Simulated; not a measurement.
# Tl on the Ca site in CaO: how the atoms around it move

Tl on the Ca site in CaO, a crystal with space group Fm3̄m: charge state −1, in a supercell of 64 atoms. The atoms were relaxed with PBE.

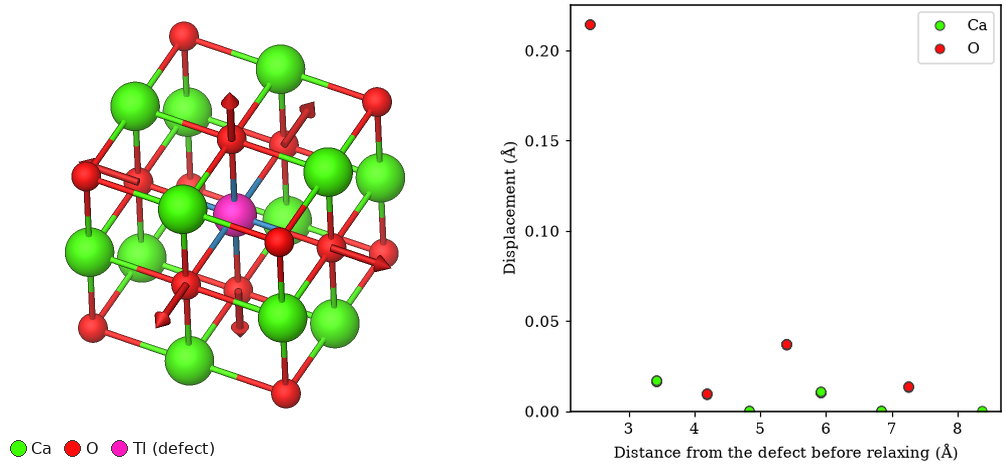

Left: the surroundings of the defect before relaxing, with arrows 7 times as long as the displacements. Right: how far each other atom moves.

The nearest neighbours of the Tl atom are six O. Their distance from it grows from 2.42 to 2.63 Å on average. The largest displacement of another atom is 0.21 Å; beyond 4.8 Å, half the shortest distance between a defect and its periodic image, no atom moves by more than 0.04 Å.

Cost of the run (relaxation of atoms, PBE, Ca31TlO32, 64 atoms, charge -1, k-mesh 1×1×1, cutoff 420 eV): 40 s of wall time on 4 threads of Arm Neoverse V1, shared host.
